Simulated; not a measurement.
# 58SiO₂–21B₂O₃–11Na₂O–11K₂O (mol %) glass: pair distribution functions

A 58SiO₂–21B₂O₃–11Na₂O–11K₂O (mol %) glass at 2.32 g/cm³. 65 atoms were held at 3000 K as a melt, then quenched to 300 K at 20 K/ps, with Guillot and Sator's pair potential (2007) with the boron terms of Wang and co-workers (2018); the structure is a snapshot at 300 K. g(r) compares the number of pairs at each distance with that of a uniform spread of atoms, here smoothed by 0.09 Å. Other pairs aren't drawn.

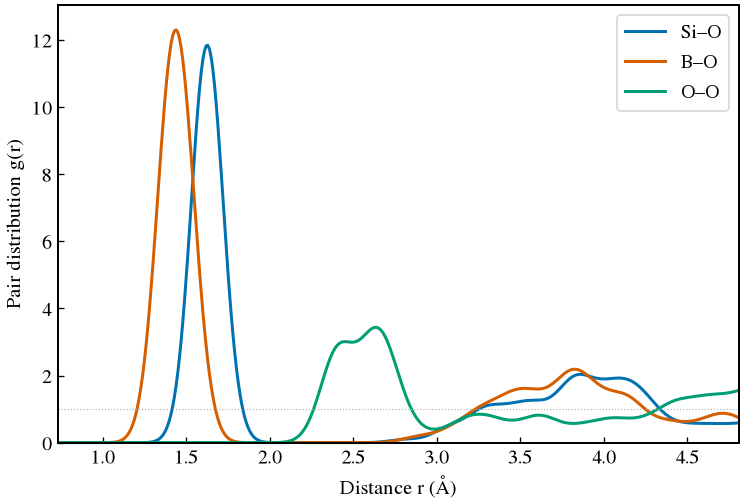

The Si–O bonds average 1.64 Å, with a spread of 0.03 Å, and no Si–O pair lies between 1.71 and 2.81 Å, so neighbours can be counted without a choice of cutoff: every Si atom has four. The B–O bonds average 1.46 Å, with a spread of 0.05 Å, and no B–O pair lies between 1.55 and 2.86 Å, so neighbours can be counted without a choice of cutoff: 3.62 for each B atom on average. The curves end at 4.8 Å, half the width of the periodic box.

Values given without a source come from calculations.

Run time: 4.6 s on 4 threads of Arm Neoverse V2, shared host (SCF, PBE, K4Na4Si11B8O38, 65 atoms, k-mesh 1×1×1, cutoff 420 eV).
